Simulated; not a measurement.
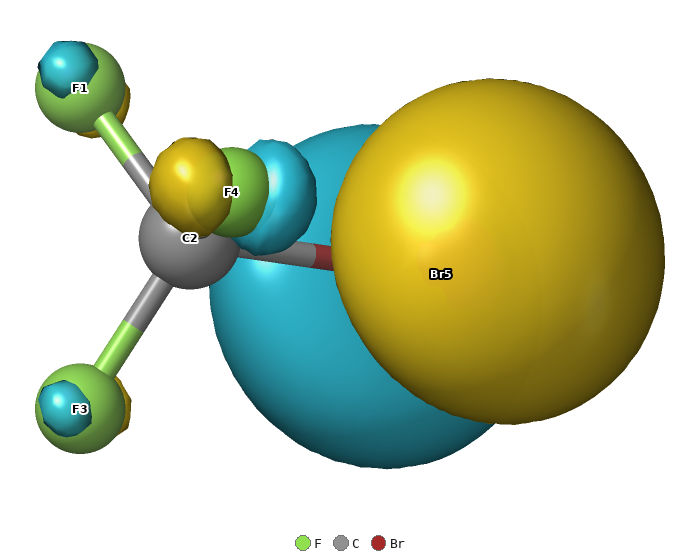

CBrF$_{3}$. The HOMO at ±0.15 Å⁻³ᐟ² (yellow and cyan are the two phases), seen at a tilt.

Geometry: PBE0-D4/def2-TZVP.

Method: RKS PBE0-D4/def2-TZVPP.

Input file:

```
crystal:
  periodic: [false, false, false]
  atoms:
    - {symbol: F, position_ang: [0.046811, 0.038951, 1.354191]}
    - {symbol: C, position_ang: [0.050751, -0.108160, 0.041611]}
    - {symbol: F, position_ang: [-0.694104, -1.152834, -0.272027]}
    - {symbol: F, position_ang: [1.289425, -0.333024, -0.357952]}
    - {symbol: Br, position_ang: [-0.642984, 1.481368, -0.807222]}
basis:
  gaussian: {orbitals: def2-TZVPP}
hamiltonian: {xc: pbe0, dispersion: d4}
output: {orbitals: {seedname: orbitals}}
```

Run with:

```sh
dft run in.yaml --threads 2 --pin off --events-out ev --progress --plain --max-ram 32768MiB --backend cpu
```

Where does this orbital lie, and at what energy?

It lies mainly on Br5 (about 90 %); largely a lone pair of Br5. It is one of a degenerate set, so its orientation is arbitrary. Its energy is −9.19 eV.
